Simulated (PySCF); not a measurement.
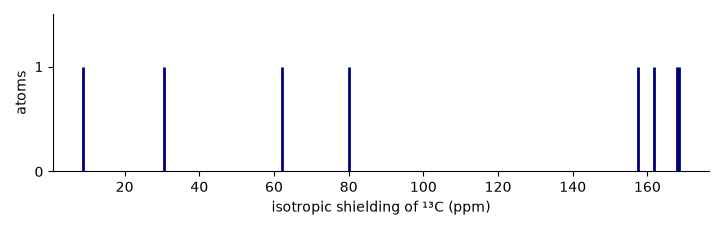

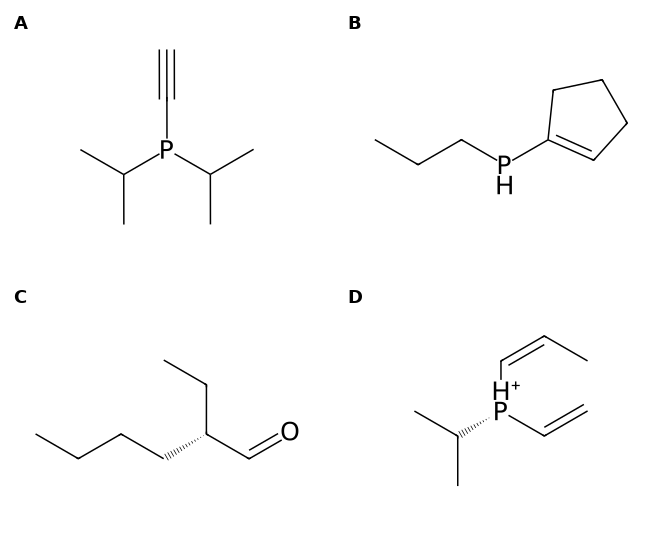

The sticks are computed shieldings of one of the molecules, for one fixed geometry (GFN2-xTB) with near-equal lines merged to their mean. Low shielding means a high chemical shift. Method: GIAO PBE0/pcSseg-1 NMR shielding, non-relativistic, gas phase (PySCF 2.14.0).

Match the spectrum to a structure.

D, `C=C[P@@H+](/C=C\C)C(C)C`. Its 8 C atoms give lines at 8.8, 30.6, 62.2, 80.1, 157.4, 161.7, 167.9, 168.4 ppm.

The geometry is semi-empirical. Around P such bond lengths and angles can be off by a tenth of an ångström or more and by several degrees, and values that hang on the shape move with them.

Time and hardware: 4 timed runs behind this (PBE0/pcSseg-1 NMR shielding; inputs of 24 to 25 atoms) needed 47 to 74 s of wall time each, on one thread (processor not recorded).
